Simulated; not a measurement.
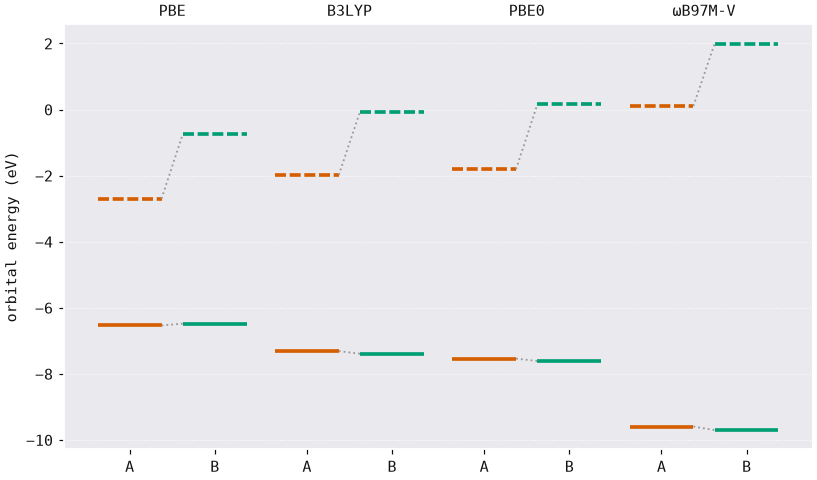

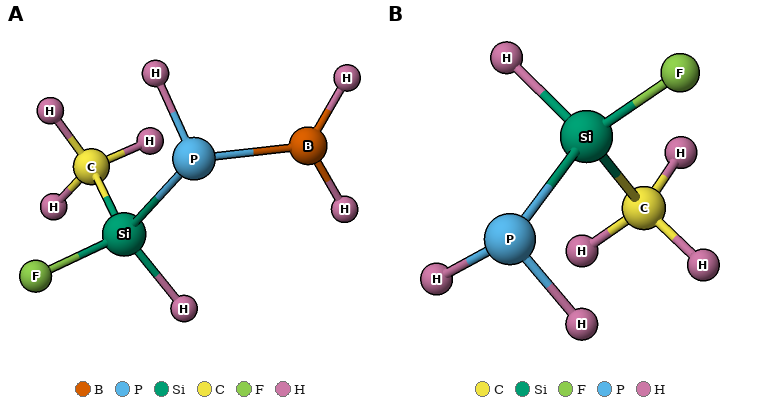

One change: A, CH₇BFPSi (SMILES BP[Si@H](C)F), becomes B, CH₆FPSi (SMILES C[Si@H](F)P). BH₂ on P is replaced by H. HOMO (solid) and LUMO (dashed) computed in def2-TZVPP at PBE0-D4/def2-TZVP geometries, both minima by their frequencies, gas phase. Empty levels above zero depend strongly on the basis.

### What does the change do to HOMO and LUMO?

PBE: the HOMO rises by 0.06 eV, the LUMO rises by 1.95 eV, and the separation goes from 3.84 to 5.74 eV. B3LYP: the HOMO falls by 0.08 eV, the LUMO rises by 1.92 eV, and the separation goes from 5.33 to 7.33 eV. PBE0: the HOMO falls by 0.07 eV, the LUMO rises by 1.96 eV, and the separation goes from 5.73 to 7.77 eV. ωB97M-V: the HOMO falls by 0.11 eV, the LUMO rises by 1.89 eV, and the separation goes from 9.70 to 11.70 eV.

### Do the functionals agree on the effect?

Not on every direction; the HOMO shift lies between −0.11 and 0.06 eV and the LUMO shift between 1.89 and 1.96 eV, while the separations themselves differ by up to 6.0 eV between functionals.

Known limits of this run: one conformer of each flexible molecule.
